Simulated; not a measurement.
# How the conductance of Cu/hBN/Ni changes with thickness, part 2 of 7

Wanted: T(E), the conductance and its decay constant for Cu/hBN/Ni. The lower electrode is Cu fcc(111), the upper one Ni fcc(111); the barrier is hBN sheets (three sheets in the relaxed core). In the first transport cell, after relaxation, the nearest pair of electrode and barrier is Cu–N at 2.88 Å, along the normal, too long for a bond, at the lower face and Ni–N at 2.07 Å, along the normal, at the upper one. A gap without bonds adds to the barrier. All share a net of side 2.567 Å, which strains the lower electrode by +0.0 %, the upper one by +3.1 % and the barrier by +2.3 %, against typed lattice constants near PBE's. The first steps treat the bulk electrodes alone.

PBE+D3(BJ) DFT, plane waves, PAW files (the session's first sound run).

So far: Set-up; Layer spacing of the electrode, electrode Cu fcc(111), spin none.

## 3. The strained electrode, electrode Ni fcc(111), spin collinear

System of this step: Ni. Symmetry: R-3m, No. 166, trigonal system. The conventional cell has a = 2.567 Å, b = 2.567 Å, c = 5.963 Å, α = 90.00°, β = 90.00°, γ = 120.00°. Ni has 12 Ni at 2.48 to 2.57 Å nearest.

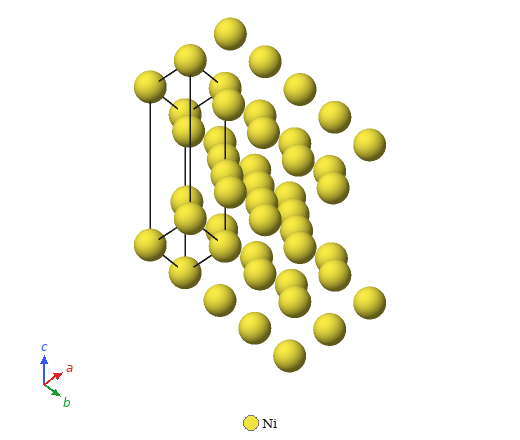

The cell of this step (nickel yellow). 2×4×1 cells are drawn. Some periodic images of atoms are drawn too.

The electrode is held to the junction's net and relaxed along the normal; its spacing is used for the ideal lead layers.

The input, input.yaml:

```yaml
crystal:
  lattice:
    - [2.567, 0.0, 0.0]
    - [-1.2835, 2.2230872115, 0.0]
    - [0.0, 0.0, 5.9631039137]
  atoms:
    - { symbol: Ni, position: [0.0, 0.0, 0.0], spin: 0.7 }
    - { symbol: Ni, position: [0.3333333333, 0.6666666667, 0.3333333333], spin: 0.7 }
    - { symbol: Ni, position: [0.6666666667, 0.3333333333, 0.6666666667], spin: 0.7 }
magnetization:
  spin_polarized: true
kpoints:
  mp_grid: { grid: [18, 18, 5] }
scf:
  occupations: { method: fermi_dirac, width: 0.1 }
  max_iter: 150
hamiltonian:
  xc: pbe
  dispersion: d3bj
relax:
  f_tol: 0.01
  max_steps: 40
  cell: { fix: [a, b, angles] }
```

The run is started by

```bash
> dft run input.yaml --threads 4 --pin off --max-ram 12288MiB --backend cpu --events-out ev --progress --plain --runs-dir out
```

Numbers of over 12 decimals in the logs are rounded to 6 here.

Output:

```text
[...]
Crystal: 3 atoms, lattice volume = 34.029 Å³
Basis set: ecut = 420 eV, 661 PW (Γ), exchange–correlation on 36×36×80 points (8 copies of the dense FFT grid, shifted against one another)
Bands: 34, of which v1, the nominal top of the filled ones, is band 27 counted from 1 (26 counted from 0)
Symmetry: 36 space group operations
[...]
k-points: 165 of 1620
[...]
Starting moments: Σ|m| = 2.1 μB on 3 of 3 sites
[...]
SCF iter   1: F=—  HF=-17518.091612 eV  |F-HF|=—  |Δ(HF+E_count)|=         —  Δρ=5.99e-2 (↑1.39e-2 ↓5.99e-2)  dr2=1.09e0  dr2_m=1.80e-1  M=2.197 μB ∫|m|=2.319 μB  β_m=0.30  ethr=2.02e-3  ⟨swp⟩=1.0  Hψ=49789  notcnv=0
[...]
spin=Collinear: Kerker preconditioning applied to the charge; magnetization (m = ρ↑ − ρ↓) channel mixes plain (no charge-response kernel on spin).
SCF iter   2: F=—  HF=-17518.125001 eV  |F-HF|=—  |Δ(HF+E_count)|=   3.34e-2  Δρ=2.63e-2 (↑2.63e-2 ↓1.52e-2)  dr2=4.61e-2  dr2_m=9.71e-2  M=2.166 μB ∫|m|=2.324 μB  β_m=0.31  ethr=2.02e-3  ⟨swp⟩=2.0  Hψ=17384  notcnv=0
[...]
SCF iter  12: F=-17520.503025 eV  HF=-17520.503025 eV  |F-HF|=5.46e-11  |Δ(HF+E_count)|=   9.61e-9  Δρ=1.71e-6 (↑7.81e-7 ↓1.71e-6)  dr2=4.58e-10  dr2_m=1.13e-10  M=1.909 μB ∫|m|=2.186 μB  ethr=3.53e-11  ⟨swp⟩=2.3  Hψ=38862  notcnv=0
SCF 1 converged in 12 iterations: F = -17520.503025 eV  dr2 = 4.58e-10
[...]
relax step   1: F+E_penalty+E_count = -17520.50302534 eV  Δ(F+E_penalty+E_count) = +0.000e0 eV  max|allowed force component| = 1.030e-27 eV/Å  Δτ_max = 0.0000 Å  P = -12.511 GPa  Ω = 34.029 Å³  fix = [a, b, alpha, beta, gamma]  reactions: a -16.402, b -16.402 GPa  (12 SCF iters, dr2 threshold 1.00e-7 eV, accepted)
Crystal: 3 atoms, lattice volume = 33.824 Å³
[...]
Starting moments: Σ|m| = 2.1 μB on 3 of 3 sites; this step starts from the density that it was given
[...]
SCF iter   8: F=-17520.507860 eV  HF=-17520.507860 eV  |F-HF|=3.41e-8  |Δ(HF+E_count)|=   2.22e-7  Δρ=1.01e-5 (↑4.69e-6 ↓1.01e-5)  dr2=4.39e-8  dr2_m=2.67e-9  M=1.902 μB ∫|m|=2.176 μB  ethr=2.34e-10  ⟨swp⟩=2.6  Hψ=40848  notcnv=0
SCF 2 converged in 8 iterations: F = -17520.507860 eV  dr2 = 4.39e-8
relax step   2: F+E_penalty+E_count = -17520.50786044 eV  Δ(F+E_penalty+E_count) = -4.835e-3 eV  max|allowed force component| = 4.589e-27 eV/Å  Δτ_max = 0.0000 Å  P = -11.512 GPa  Ω = 33.824 Å³  energy of the carried Pulay correction = +7.212e-5 eV  fix = [a, b, alpha, beta, gamma]  reactions: a -15.924, b -15.924 GPa  (8 SCF iters, dr2 threshold 3.00e-7 eV, accepted)
Crystal: 3 atoms, lattice volume = 33.554 Å³
[...]
SCF iter   9: F=-17520.510114 eV  HF=-17520.510114 eV  |F-HF|=8.19e-10  |Δ(HF+E_count)|=   1.04e-8  Δρ=1.50e-6 (↑7.23e-7 ↓1.50e-6)  dr2=9.74e-10  dr2_m=5.43e-11  M=1.894 μB ∫|m|=2.162 μB  ethr=1.18e-11  ⟨swp⟩=2.0  Hψ=33207  notcnv=0
SCF 3 converged in 9 iterations: F = -17520.510114 eV  dr2 = 9.74e-10
relax step   3: F+E_penalty+E_count = -17520.51011362 eV  Δ(F+E_penalty+E_count) = -2.253e-3 eV  max|allowed force component| = 3.313e-27 eV/Å  Δτ_max = 0.0000 Å  P = -10.095 GPa  Ω = 33.554 Å³  energy of the carried Pulay correction = +1.678e-4 eV  fix = [a, b, alpha, beta, gamma]  reactions: a -15.225, b -15.225 GPa  (9 SCF iters, dr2 threshold 3.00e-7 eV, accepted)
[...]
relax step   4: F+E_penalty+E_count = -17520.51011580 eV  Δ(F+E_penalty+E_count) = -2.177e-6 eV  max|allowed force component| = 9.187e-27 eV/Å  Δτ_max = 0.0000 Å  P = -10.180 GPa  Ω = 33.569 Å³  energy of the carried Pulay correction = +1.623e-4 eV  fix = [a, b, alpha, beta, gamma]  reactions: a -15.267, b -15.267 GPa  (6 SCF iters, dr2 threshold 6.73e-8 eV, accepted)
[...]
SCF iter   9: F=-17520.509931 eV  HF=-17520.509931 eV  |F-HF|=0.00e0  |Δ(HF+E_count)|=    0.00e0  Δρ=7.18e-9 (↑7.18e-9 ↓6.37e-9)  dr2=3.58e-14  dr2_m=6.05e-16  M=1.894 μB ∫|m|=2.163 μB  ethr=1.00e-12  ⟨swp⟩=4.0  Hψ=44546  notcnv=0
SCF 5 converged in 9 iterations: F = -17520.509931 eV  dr2 = 3.58e-14
relax step   5: F+E_penalty+E_count = -17520.50993065 eV  Δ(F+E_penalty+E_count) = +1.851e-4 eV  max|allowed force component| = 1.231e-26 eV/Å  Δτ_max = 0.0000 Å  P = -10.168 GPa  Ω = 33.569 Å³  fix = [a, b, alpha, beta, gamma]  reactions: a -15.260, b -15.260 GPa  stress off target by 1.63e-2 GPa on what of the cell is left free  SCF on the basis re-selected at this cell (its energy is not comparable with the rows above)  (9 SCF iters)
[...]
SCF converged after 9 iterations
Magnetization: 1.8940 μB (27.9470 up, 26.0530 down)
Absolute magnetization: 2.1655 μB (∫|ρ↑−ρ↓|, with the PAW one-centre terms)
[...]
Per-site moments (μB) at R_I (Å): [(0.671404, 1.013886), (0.671404, 1.013886), (0.671404, 1.013886)]
Free energy (F): -17520.509931 eV
[...]
Internal energy: -17520.345731 eV  (E = F + TS)
E sigma→0 (E₀):  -17520.427831 eV
Entropy (-TS):   -0.164199 eV (-54.733 meV/atom)
Fermi energy:    17.539728 eV
[...]
--- Stress (GPa, compression-positive) ---
      -15.260420       0.000000       0.000000
        0.000000     -15.260420      -0.000000
        0.000000      -0.000000       0.016347
  P = ⅓ Tr σ = -10.1682 GPa (-101.682 kbar)
--- Relaxed structure (4 steps of the walk, 4 accepted, 1 SCFs on fresh bases) ---
[...]
cell:  # Å, volume = 33.5692 Å³
    - [2.567000, 0, 0]
    - [-1.283500, 2.223087, 0]
    - [0, 0, 5.882453]
  atoms:
    - { symbol: Ni, position: [0, 0, 0] }
    - { symbol: Ni, position: [0.333333, 0.666667, 0.333333] }
    - { symbol: Ni, position: [0.666667, 0.333333, 0.666667] }
```

It took 25 s on 4 threads of Arm Neoverse V2, shared host; peak memory 0.56 GiB; 96 s of CPU time.

The steps of the relaxation:

```tsv
step	energy less that of the first step (eV)	largest force component (eV/Å)	pressure (GPa)	volume (Å³)
1	0.0000	0.0000	-12.51	34.03
2	-0.0048	0.0000	-11.51	33.82
3	-0.0071	0.0000	-10.10	33.55
4	-0.0071	0.0000	-10.18	33.57
5*	-0.0069	0.0000	-10.17	33.57
```

Relaxation steps marked * repeat the geometry before them on a plane-wave basis chosen anew for their cell, so energy and pressure can jump there.

The run keeps the 36 symmetry operations that it works with, so distortions that break them were not tested.

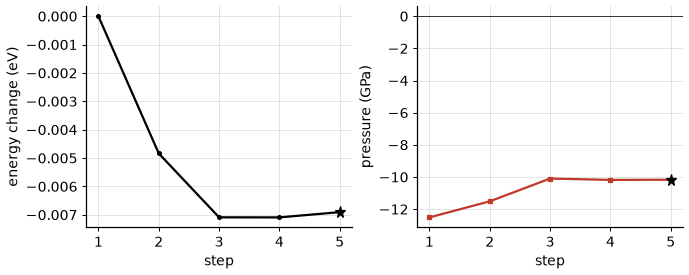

Energy and pressure along the relaxation. Stars mark steps on a basis chosen anew.

```tsv
conventional cell, symmetrised	before	after	change
a (Å)	2.567	2.567	-0.0 %
b (Å)	2.567	2.567	-0.0 %
c (Å)	5.963	5.882	-1.4 %
volume (Å³/atom)	11.34	11.19	-1.4 %
```

The relaxed structure:

```xyz
3
Lattice="2.5670 0.0000 0.0000 -1.2835 2.2231 0.0000 0.0000 0.0000 5.8825" Properties=species:S:1:pos:R:3 pbc="T T T"
Ni    0.0000    0.0000    0.0000
Ni    0.0000    1.4821    1.9608
Ni    1.2835    0.7410    3.9216
```

This step gave:

| Property | Result |
| --- | --- |
| free energy | -17520.5099 eV |
| Fermi energy | 17.54 eV |
| magnetization | 1.894 μB |
| absolute magnetization | 2.166 μB |
| pressure | -10.17 GPa |

The cell shrank by 1.4 % in volume.

(Continued in part 3 of 7.)

[Logs are printed without paths, hosts, clocks, repeated set-up lines and the standing remarks that a program may print on its own settings, such as how far it seeks lower states.]

[Hosts, paths, dates, database ids (printed as entryN), source tags and the programs' standing remarks are cut or masked in the printed files.]
